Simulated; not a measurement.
## 1T-SnF2 monolayer in a perpendicular field

Aim: how the 1T-SnF2 monolayer screens a field along its normal, and what the field does to its bands. A positive field points along +c.

Program: an electronic-structure code. Level of theory: plane-wave DFT, PBE-D3(BJ), built-in PAW. Results are calculated unless marked as measured.

### Step 1. The starting structure

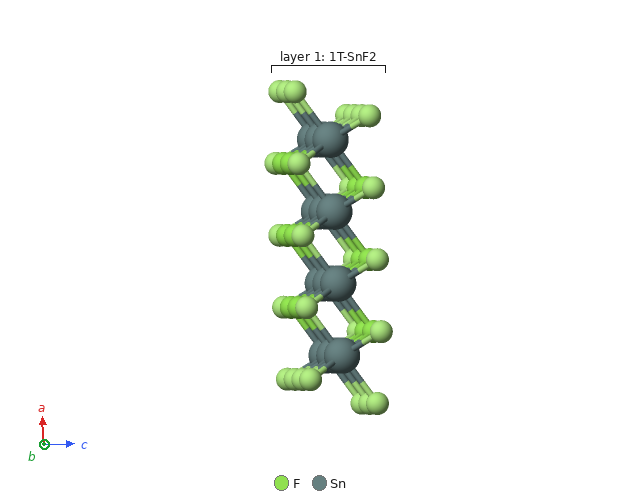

The starting structure, seen from the side, with the c axis across the page (fluorine green, tin teal). 3×2×1 cells are drawn. Some periodic images of atoms are drawn too.

The cell holds 3 atoms: 2 F and 1 Sn. Its edges and angles: a = 2.659 Å, b = 2.659 Å, c = 35.575 Å, α = 90.0°, β = 90.0°, γ = 120.0°. Vacuum lies along c.

Coordinates:

```cif
data_structure
_symmetry_space_group_name_H-M 'P 1'
_symmetry_Int_Tables_number 1
_cell_length_a 2.6587
_cell_length_b 2.6587
_cell_length_c 35.5750
_cell_angle_alpha 90.000
_cell_angle_beta 90.000
_cell_angle_gamma 120.000
_cell_volume 217.77
loop_
_atom_site_label
_atom_site_type_symbol
_atom_site_fract_x
_atom_site_fract_y
_atom_site_fract_z
_atom_site_occupancy
F1 F 0.66667 0.33333 0.46803 1
Sn2 Sn 0.00000 0.00000 0.50000 1
F3 F 0.33333 0.66667 0.53197 1
```

### Step 2. Relaxing the slab

The starting cell is a guess, so the in-plane lattice and the atoms are relaxed first, with the slab cut off from its images along the normal.

File input.yaml:

```yaml
crystal:
  lattice:
    - [2.658653, 0.0, 0.0]
    - [-1.3293265, 2.3024610378, 0.0]
    - [0.0, 0.0, 35.5749637281]
  atoms:
    - { symbol: F, position: [0.6666666667, 0.3333333333, 0.4680257759] }
    - { symbol: Sn, position: [0.0, 0.0, 0.5] }
    - { symbol: F, position: [0.3333333333, 0.6666666667, 0.5319742241] }
  periodic: [true, true, false]
kpoints:
  mp_grid: { grid: [12, 12, 1] }
hamiltonian:
  xc: pbe
  dispersion: d3bj
scf:
  occupations: { method: fermi_dirac, width: 0.05 }
  convergence: { dr2_threshold: 1.0e-09 }
relax:
  f_tol: 0.004
  max_steps: 90
  cell: {}
output:
  write_potential: true
  write_density: true
  volumetric_format: npy
```

On the command line:

```bash
> dft run input.yaml --threads 2 --pin off --max-ram 3072MiB --backend cpu --events-out ev --progress --plain --runs-dir out
```

Numbers of over 12 decimals in the logs are rounded to 6 here.

Log:

```text
Warning: relax.cell: scf.convergence.dr2_threshold = 1e-9 eV is looser than the 1.99104382752e-10 eV advised for a relaxation that steers and ends on the stress (1e-10 eV for each atom of the cell: 3, times the square of relax.cell.stress_2d_tol = 0.05 N/m over 12.3 Å (the atoms' height at the walk's start and 5 Å past either face), 4.073e-2 GPa, over a crystal's default 0.05). What an SCF threshold leaves in a stress goes as its square root, and in the free energy as the threshold itself, and one threshold admits the most on a small cell: [figures from the program's tests cut] Set scf.convergence.dr2_threshold to 1.99104382752e-10 eV or tighter. [rest of the remark cut]
Engine: dft, x86_64-unknown-linux-gnu
Pseudopotentials: kind: paw
Pseudopotential: F, paw, valence charge 7, recommended cutoff 420 eV (normal), F.paw
Pseudopotential: Sn, paw, valence charge 14, recommended cutoff 420 eV (normal), Sn.paw
Functional definition: PBE
  parameter kappa = 0.804
  parameter beta = 0.066725
  exchange = pbe_x(kappa = kappa, mu = beta*pi^2/3)
  correlation = pbe_c(beta = beta)
Crystal: 3 atoms, lattice volume = 217.770 Å³
Basis set: ecut = 420 eV, 4349 PW (Γ), exchange–correlation on 36×36×480 points (8 copies of the dense FFT grid, shifted against one another)
Bands: 18, of which v1, the nominal top of the filled ones, is band 14 counted from 1 (13 counted from 0)
Symmetry: 12 space group operations
Space group: P-3m1 (ITA 164), of the structure as read, at distance tolerance 6.0e-5 Å
k-points: 19 of 144
Non-local potential: F, projectors of the file, l = 0: 2, l = 1: 2, l = 2: 1
Non-local potential: Sn, projectors of the file, l = 0: 2, l = 1: 2, l = 2: 2, l = 3: 2
PAW form: soft (Blöchl's): semilocal exchange-correlation on the pseudo side does not see the compensation charge
PAW one-centre angular grid: F, 110 points (default); XC on 64 Gauss nodes
PAW one-centre angular grid: Sn, 590 points (default); XC on 64 Gauss nodes
Initial density: superposition of atomic densities (neutral atoms: chi_scale 0, normalization atom), corrected by the library's trained network
Initial wavefunctions: pseudopotential atomic-orbital guess
Functional: x = pbe(κ = 0.804, μ = 0.219515), c = pbe(β = 0.066725)
SCF iter   1: F=—  HF=-7630.322786 eV  |F-HF|=—  |Δ(HF+E_count)|=         —  Δρ=7.62e-3  dr2=8.50e-1  ethr=1.77e-3  ⟨swp⟩=15.3  Hψ=8536  notcnv=0  defer=6
automatic band count: the SCF goes on with 22 bands, as 18 were too few: the levels above may hold too much charge
preconditioner: auto → LDOS  [insulator: Δε(μ)=0.132 eV  Ē_g=22.632 eV  σ=0.050 eV  W_gap=0.55  n_scr=20 (ndim 8)  ℏωp=13.3 eV  f_vac=0.853  D(μ)=0.89/eV (n_scr^D=8)  ε∞_Penn≈1.3  β→1.0]
SCF iter   2: F=—  HF=-7630.280977 eV  |F-HF|=—  |Δ(HF+E_count)|=   4.18e-2  Δρ=6.66e-3  dr2=6.62e-2  ethr=1.77e-3  ⟨swp⟩=5.9  Hψ=1308  notcnv=0  defer=29
SCF iter   3: F=—  HF=-7630.263902 eV  |F-HF|=—  |Δ(HF+E_count)|=   1.71e-2  Δρ=2.00e-3  dr2=1.64e-2  ethr=2.37e-4  ⟨swp⟩=7.2  Hψ=2014  notcnv=0  defer=42
SCF iter   4: F=—  HF=-7630.258360 eV  |F-HF|=—  |Δ(HF+E_count)|=   5.54e-3  Δρ=3.47e-4  dr2=1.97e-3  ethr=5.84e-5  ⟨swp⟩=6.5  Hψ=1183  notcnv=0  defer=41
SCF iter   5: F=—  HF=-7630.258298 eV  |F-HF|=—  |Δ(HF+E_count)|=   6.16e-5  Δρ=1.05e-4  dr2=3.76e-4  ethr=7.05e-6  ⟨swp⟩=4.2  Hψ=760  notcnv=0  defer=41
SCF iter   6: F=—  HF=-7630.258389 eV  |F-HF|=—  |Δ(HF+E_count)|=   9.07e-5  Δρ=7.52e-5  dr2=2.09e-5  ethr=1.34e-6  ⟨swp⟩=3.8  Hψ=1001  notcnv=0  defer=41
SCF iter   7: F=—  HF=-7630.258294 eV  |F-HF|=—  |Δ(HF+E_count)|=   9.51e-5  Δρ=2.47e-5  dr2=1.29e-6  ethr=7.46e-8  ⟨swp⟩=3.4  Hψ=907  notcnv=0  defer=41
SCF iter   8: F=—  HF=-7630.258329 eV  |F-HF|=—  |Δ(HF+E_count)|=   3.48e-5  Δρ=5.46e-6  dr2=5.92e-7  ethr=4.59e-9  ⟨swp⟩=3.7  Hψ=1081  notcnv=0  defer=41
SCF iter   9: F=—  HF=-7630.258330 eV  |F-HF|=—  |Δ(HF+E_count)|=   9.39e-7  Δρ=1.17e-6  dr2=3.71e-8  ethr=2.11e-9  ⟨swp⟩=2.9  Hψ=605  notcnv=0  defer=41
SCF iter  10: F=-7630.258330 eV  HF=-7630.258330 eV  |F-HF|=1.26e-9  |Δ(HF+E_count)|=   2.14e-7  Δρ=5.81e-7  dr2=4.01e-10  ethr=3.57e-12  ⟨swp⟩=13.7  Hψ=4009  notcnv=0
SCF 1 converged in 10 iterations: F = -7630.258330 eV  dr2 = 4.01e-10
  greatest PAW one-centre occupation: 0.999 electrons in one spin orbital (limit 2), on the Sn atom at site 1 (counted from 0), in its partial waves of l = 2
relax step   1: F+E_penalty+E_count = -7630.25832998 eV  Δ(F+E_penalty+E_count) = +0.000e0 eV  max|allowed force component| = 1.577e1 eV/Å  Δτ_max = 0.0000 Å  P = +94.752 N/m  Ω = 217.770 Å³  fix = [c, alpha, beta]  reactions: c +0.000 N/m  (10 SCF iters, accepted)
Crystal: 3 atoms, lattice volume = 225.193 Å³
Basis set: ecut = 420 eV, 4469 PW (Γ), exchange–correlation on 36×36×480 points (8 copies of the dense FFT grid, shifted against one another)
Bands: 22, of which v1, the nominal top of the filled ones, is band 14 counted from 1 (13 counted from 0)
Initial density: handed on by an earlier stage of this run
Initial wavefunctions: those handed on with the density
iter 1 solved again at ethr=1.64e-3 eV; its pass at ethr=3.10e-3 eV (dr2=4.60e-1 eV) is discarded
SCF iter   1: F=—  HF=-7636.104087 eV  |F-HF|=—  |Δ(HF+E_count)|=         —  Δρ=1.67e-2  dr2=4.63e-1  ethr=1.64e-3  ⟨swp⟩=2.1  Hψ=3608  notcnv=0
preconditioner: auto → LDOS  [insulator: Δε(μ)=0.246 eV  Ē_g=22.585 eV  σ=0.050 eV  W_gap=0.84  n_scr=20 (ndim 8)  ℏωp=13.1 eV  f_vac=0.840  D(μ)=0.46/eV (n_scr^D=6)  ε∞_Penn≈1.3  β→1.0]
SCF iter   2: F=—  HF=-7635.996469 eV  |F-HF|=—  |Δ(HF+E_count)|=   1.08e-1  Δρ=7.18e-3  dr2=9.10e-2  ethr=1.64e-3  ⟨swp⟩=5.7  Hψ=1382  notcnv=0  defer=5
SCF iter   3: F=—  HF=-7635.958181 eV  |F-HF|=—  |Δ(HF+E_count)|=   3.83e-2  Δρ=8.96e-4  dr2=8.36e-4  ethr=3.25e-4  ⟨swp⟩=4.5  Hψ=1182  notcnv=0  defer=39
SCF iter   4: F=—  HF=-7635.958538 eV  |F-HF|=—  |Δ(HF+E_count)|=   3.57e-4  Δρ=4.55e-4  dr2=2.64e-4  ethr=2.99e-6  ⟨swp⟩=3.9  Hψ=1172  notcnv=0  defer=39
SCF iter   5: F=—  HF=-7635.958459 eV  |F-HF|=—  |Δ(HF+E_count)|=   7.93e-5  Δρ=6.05e-5  dr2=4.58e-6  ethr=9.44e-7  ⟨swp⟩=3.6  Hψ=795  notcnv=0  defer=39
SCF iter   6: F=—  HF=-7635.958564 eV  |F-HF|=—  |Δ(HF+E_count)|=   1.05e-4  Δρ=1.16e-5  dr2=2.04e-7  ethr=1.64e-8  ⟨swp⟩=4.0  Hψ=1008  notcnv=0  defer=39
SCF iter   7: F=—  HF=-7635.958593 eV  |F-HF|=—  |Δ(HF+E_count)|=   2.87e-5  Δρ=3.45e-6  dr2=1.41e-8  ethr=7.30e-10  ⟨swp⟩=3.2  Hψ=885  notcnv=0  defer=39
SCF iter   8: F=-7635.958593 eV  HF=-7635.958593 eV  |F-HF|=3.11e-8  |Δ(HF+E_count)|=   1.22e-7  Δρ=4.44e-7  dr2=2.34e-10  ethr=3.57e-12  ⟨swp⟩=15.1  Hψ=3331  notcnv=0
[...]
relax step  18: F+E_penalty+E_count = -7641.74568367 eV  Δ(F+E_penalty+E_count) = -1.418e-1 eV  max|allowed force component| = 3.553e-3 eV/Å  Δτ_max = 0.1058 Å  P = +2.239 N/m  Ω = 418.236 Å³  energy of the carried Pulay correction = -1.657e-2 eV  fix = [c, alpha, beta]  reactions: c +0.000 N/m  (9 SCF iters, accepted)
relax step  19: F+E_penalty+E_count = -7641.78595981 eV  Δ(F+E_penalty+E_count) = -4.028e-2 eV  max|allowed force component| = 2.006e-2 eV/Å  Δτ_max = 0.1011 Å  P = +0.081 N/m  Ω = 448.126 Å³  energy of the carried Pulay correction = -4.273e-2 eV  fix = [c, alpha, beta]  reactions: c +0.000 N/m  (9 SCF iters, accepted)
relax step  20: F+E_penalty+E_count = -7641.78427415 eV  Δ(F+E_penalty+E_count) = +1.686e-3 eV  max|allowed force component| = 6.297e-3 eV/Å  Δτ_max = 0.0118 Å  P = -0.056 N/m  Ω = 450.524 Å³  energy of the carried Pulay correction = -4.478e-2 eV  fix = [c, alpha, beta]  reactions: c -0.000 N/m  (6 SCF iters, accepted)
relax step  21: F+E_penalty+E_count = -7641.78460193 eV  Δ(F+E_penalty+E_count) = -3.278e-4 eV  max|allowed force component| = 2.378e-4 eV/Å  Δτ_max = 0.0005 Å  P = -0.002 N/m  Ω = 450.165 Å³  energy of the carried Pulay correction = -4.447e-2 eV  fix = [c, alpha, beta]  reactions: c -0.000 N/m  (5 SCF iters, accepted)
relax step  22: F+E_penalty+E_count = -7641.85592807 eV  Δ(F+E_penalty+E_count) = -7.133e-2 eV  max|allowed force component| = 4.149e-3 eV/Å  Δτ_max = 0.0000 Å  P = +0.783 N/m  Ω = 450.165 Å³  fix = [c, alpha, beta]  reactions: c +0.000 N/m  stress off target by 7.83e-1 N/m on what of the cell is left free  SCF on the basis re-selected at this cell (its energy is not comparable with the rows above)  (6 SCF iters)
relax step  23: F+E_penalty+E_count = -7641.86153675 eV  Δ(F+E_penalty+E_count) = -5.609e-3 eV  max|allowed force component| = 5.632e-3 eV/Å  Δτ_max = 0.0304 Å  P = +0.299 N/m  Ω = 459.272 Å³  energy of the carried Pulay correction = -3.333e-3 eV  fix = [c, alpha, beta]  reactions: c +0.000 N/m  (7 SCF iters, accepted)
relax step  24: F+E_penalty+E_count = -7641.86044851 eV  Δ(F+E_penalty+E_count) = +1.088e-3 eV  max|allowed force component| = 4.122e-4 eV/Å  Δτ_max = 0.0233 Å  P = -0.026 N/m  Ω = 465.836 Å³  energy of the carried Pulay correction = -6.132e-3 eV  fix = [c, alpha, beta]  reactions: c -0.000 N/m  (7 SCF iters, accepted)
iter 1 solved again at ethr=1.34e-7 eV; its pass at ethr=3.10e-3 eV (dr2=3.77e-5 eV) is discarded
SCF iter   1: F=—  HF=-7641.866819 eV  |F-HF|=—  |Δ(HF+E_count)|=         —  Δρ=1.29e-4  dr2=1.15e-5  ethr=1.34e-7  ⟨swp⟩=5.1  Hψ=4409  notcnv=0
preconditioner: auto → Resta (q_TF=auto, 1.708 Å⁻¹)  ε∞=1.2  [insulator: Δε(μ)=2.415 eV  Ē_g=18.992 eV  σ=0.050 eV  W_gap=1.00  n_scr=18 (ndim 8)  ℏωp=9.1 eV  f_vac=0.860  D(μ)=0.00/eV (n_scr^D=0)  ε∞_Penn≈1.2  vacuum switching on, ρ_ref=2.6e-2 e/Å³]
SCF iter   2: F=—  HF=-7641.866958 eV  |F-HF|=—  |Δ(HF+E_count)|=   1.38e-4  Δρ=5.76e-5  dr2=5.66e-6  ethr=4.11e-8  ⟨swp⟩=2.2  Hψ=698  notcnv=0
SCF iter   3: F=—  HF=-7641.867049 eV  |F-HF|=—  |Δ(HF+E_count)|=   9.14e-5  Δρ=3.49e-5  dr2=1.22e-6  ethr=2.02e-8  ⟨swp⟩=3.2  Hψ=677  notcnv=0
SCF iter   4: F=—  HF=-7641.867132 eV  |F-HF|=—  |Δ(HF+E_count)|=   8.31e-5  Δρ=2.53e-6  dr2=9.20e-9  ethr=4.34e-9  ⟨swp⟩=2.7  Hψ=764  notcnv=0
iter 5 met the thresholds in force, and the SCF goes on: an eigenvalue changes by 6.72 meV, over its tolerance of 1.06 meV (output.eigenvalues, Limitations)
SCF iter   5: F=-7641.867133 eV  HF=-7641.867133 eV  |F-HF|=3.09e-8  |Δ(HF+E_count)|=   1.19e-6  Δρ=2.58e-7  dr2=1.44e-10  ethr=3.57e-12  ⟨swp⟩=20.7  Hψ=3879  notcnv=0
SCF iter   6: F=-7641.867133 eV  HF=-7641.867133 eV  |F-HF|=1.88e-9  |Δ(HF+E_count)|=   2.90e-8  Δρ=7.25e-8  dr2=7.53e-12  ethr=1.00e-12  ⟨swp⟩=8.4  Hψ=2382  notcnv=0
SCF 25 converged in 6 iterations: F = -7641.867133 eV  dr2 = 7.53e-12
relax step  25: F+E_penalty+E_count = -7641.86713338 eV  Δ(F+E_penalty+E_count) = -6.685e-3 eV  max|allowed force component| = 7.389e-4 eV/Å  Δτ_max = 0.0000 Å  P = +0.016 N/m  Ω = 465.836 Å³  fix = [c, alpha, beta]  reactions: c +0.000 N/m  stress off target by 1.64e-2 N/m on what of the cell is left free  SCF on the basis re-selected at this cell (its energy is not comparable with the rows above)  (6 SCF iters)
basis re-selected at this cell: Δ(F+E_penalty+E_count) = -6.685e-3 eV, ΔP = +0.043 N/m vs the last step (what re-selecting the basis moved, of the pressure what is left beyond the Pulay correction that the steps carried, after the strain that the cell walked since its last selection, with what the two solves' SCF thresholds leave and, on support functions, any second-order correction that the steps lacked; it is no m [...]
WARN: The output density's exchange-correlation potential varies sharply where the density is thin. Do not read a vacuum level from v_tot or v_xc, or from such a field of the output density. On a cell that repeats whose density bears no net charge and no dipole along the vacuum's axis use v_es (v_loc + v_h of the components); under efield.dipole_correction with no amplitude use v_es + v_field, which holds any externa [...]
SCF converged after 6 iterations
an eigenvalue changed by more than its tolerance at an iteration that met the thresholds in force, so the SCF went on 1 time: the last check found none over its tolerance
Free energy (F): -7641.867133 eV
Harris-Foulkes:  -7641.867133 eV  (|F-HF|=1.88e-9)
Internal energy: -7641.867133 eV  (E = F + TS)
E sigma→0 (E₀):  -7641.867133 eV
Fermi energy:    -4.893307 eV
--- Per-component energies (eV) ---
  E_band       = -512.672945
  E_kinetic    = 595.430556
  E_local      = -45167.793947  (includes V_loc(G=0)·N_el)
  E_nonlocal   = 113.170530
  E_hartree    = 22361.923703
  E_xc         = -543.163354
  E_vxc        = -300.949043  (∫ρ·V_xc dr)
  E_paw        = -4530.485627  (= ΣΔE_a)
  E_vpaw       = -476.382548  (= ΣTr[D̂ρ^β])
  E_aug_tail   = 0.004076  (compensation charges beyond the density's cutoff)
  E_ewald      = 19529.258425
  E_disp       = -0.211495  (pairwise vdW)
  E_smearing   = -0.000000  (= −TS)
  E_closure    = 0.000000  (closes the sum)
  Σ components = -7641.867133   (vs F -7641.867133, Δ=0.00e0)
--- Forces (eV/Å), atoms counted from 1 ---
  atom   1  F     -0.00000000     0.00000000     0.00073892
  atom   2  Sn     0.00000000     0.00000000     0.00000000
  atom   3  F      0.00000000    -0.00000000    -0.00073892
  max |Σ_I F_I| component: 1.08e-19 eV/Å
--- 2D stress c σ (N/m, compression-positive) ---
        0.016444      -0.000000      -0.000000
       -0.000000       0.016444       0.000000
       -0.000000       0.000000       0.000000
  P = ½ c Tr σ = 0.0164 N/m
--- Band table (eV; the first three rows and the last of 19) ---
  k-point 0: bands = [... 10 lower, -9.6328, -9.6328, -9.0986, -8.1889, -3.7176, -0.3747 (-0.3750°), -0.0671 (-0.0777°), 0.2249, ... 4 higher]
  k-point 1: bands = [... 10 lower, -9.5290, -9.5059, -9.0637, -8.0448, -3.6182, -0.3914 (-0.3915°), 0.0233 (0.0130°), 0.1182 (0.0910°?), ... 4 higher]
  k-point 2: bands = [... 10 lower, -9.4661, -9.4033, -9.0094, -7.6787, -3.3470, -0.7149 (-0.7149°), 0.1636 (0.1622°), 0.2931 (0.2837°), ... 4 higher]
  k-point 18: bands = [... 10 lower, -9.8182, -8.9976, -8.9976, -6.1319, -1.6719, -0.9008, -0.9008, 2.9639 (2.9639°), ... 4 higher]
  ° read free of the cell's end (the report's vacuum.weakly_bound_levels)
  °? not known for the slab's own: over its row's bound_up_to_ev there, or no deeper under its free states than its continued_xc_part_ev in size
--- Relaxed structure (21 steps of the walk, 21 accepted, 4 SCFs on fresh bases) ---
  F+E_penalty+E_count = -7641.86713338 eV   max|allowed force component| = 7.389e-4 eV/Å   (the final SCF, on the basis selected at the relaxed cell)
  cell:  # Å, volume = 465.8358 Å³
    - [3.888471, 0.0, 0]
    - [-1.944236, 3.367515, 0]
    - [0, 0, 35.5749637281]
  atoms:
    - { symbol: F, position: [0.666667, 0.333333, 0.472761] }
    - { symbol: Sn, position: [0, 0, 0.5] }
    - { symbol: F, position: [0.333333, 0.666667, 0.527239] }
```

The job ended after 3.9 min (2 threads of AMD EPYC (Zen 3), shared host; peak memory 0.72 GiB).

Step by step (22 of 25):

```
step  energy less that of the first step (eV)  largest force component (eV/Å)  volume (Å³)
   1                                   0.0000                         15.7735       217.77
   2                                  -5.7003                          8.4805       225.19
   3                                  -8.2205                          2.9446       231.43
   4                                  -9.2641                          1.1369       254.14
   6                                  -9.8497                          0.1182       302.45
   7                                  -9.8545                          0.0319       299.48
   8                                  -9.8544                          0.0014       299.92
  9*                                 -10.3802                          0.0107       299.92
  10                                 -10.7203                          0.0293       326.02
  11                                 -10.9479                          0.1494       352.58
  12                                 -11.0514                          0.1535       379.99
  14                                 -11.0558                          0.0134       388.61
  15                                 -11.0556                          0.0055       388.85
  16                                 -11.0556                          0.0001       388.89
 17*                                 -11.3455                          0.0014       388.89
  18                                 -11.4874                          0.0036       418.24
  19                                 -11.5276                          0.0201       448.13
  20                                 -11.5259                          0.0063       450.52
 22*                                 -11.5976                          0.0041       450.16
  23                                 -11.6032                          0.0056       459.27
  24                                 -11.6021                          0.0004       465.84
 25*                                 -11.6088                          0.0007       465.84
```

Relaxation steps marked * repeat the geometry before them on a plane-wave basis chosen anew for their cell, so energy and pressure can jump there. Other such steps can lie between the rows shown.

The run keeps the 12 symmetry operations that it works with, so distortions that break them were not tested.

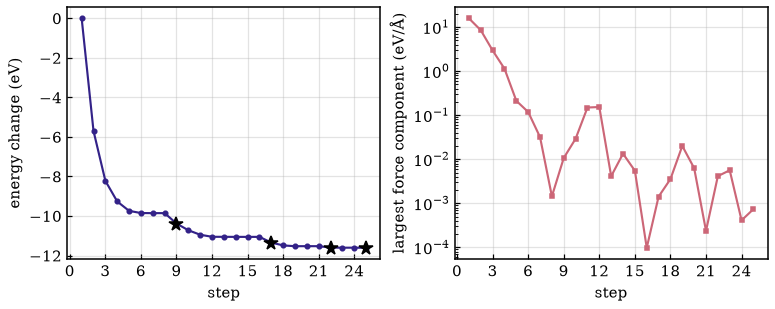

Energy and largest force along the relaxation. Stars mark steps on a basis chosen anew.

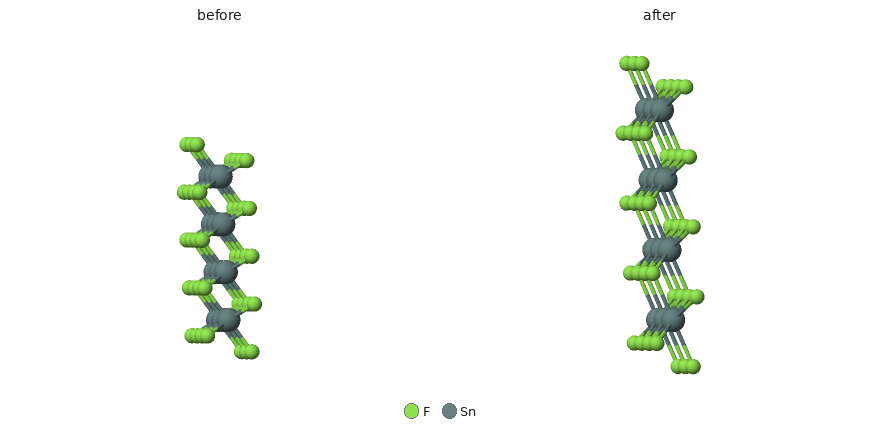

Before and after, at one scale.

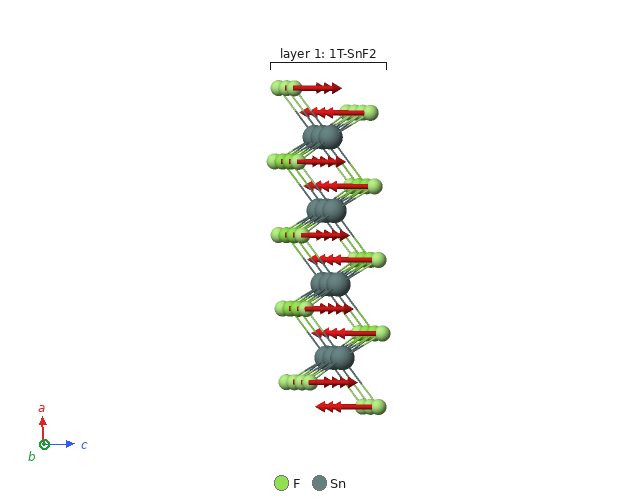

Displacements in the relaxation, exaggerated, measured against the changing cell; the longest in the cell stands for 0.17 Å. 3×2×1 cells are drawn. Some periodic images of atoms are drawn too.

```csv
cell as run,before,after,change
a (Å),2.659,3.888,+46.3 %
b (Å),2.659,3.888,+46.3 %
```

The atoms that moved most (Å, along periodic axes as changes of fractional coordinates times the final cell, across vacuum about the mean position):

```csv
atom,dx,dy,dz,length
F3,0.000,0.000,-0.168,0.168
F1,0.000,0.000,0.168,0.168
```

The relaxed structure:

```xyz
3
Lattice="3.8885 0.0000 0.0000 -1.9442 3.3675 0.0000 0.0000 0.0000 35.5750" Properties=species:S:1:pos:R:3
F     1.9442    1.1225   16.8184
Sn    0.0000    0.0000   17.7875
F     0.0000    2.2450   18.7565
```

This step gave:

- gap on the k-mesh: 2.414 eV

The lattice constant a goes from 2.659 to 3.888 Å.

(Continued in part 2 of 2.)

[Logs are printed without paths, hosts, clocks, repeated set-up lines and the standing remarks that a program may print on its own settings, such as how far it seeks lower states.]

[Hosts, paths, dates, database ids (printed as entryN), source tags and the programs' standing remarks are cut or masked in the printed files.]

[Maps of the electrostatic potential energy from the program leave out the sawtooth potential of an applied field or a dipole correction, so their vacuum need not be flat; planar profiles and work functions include it.]
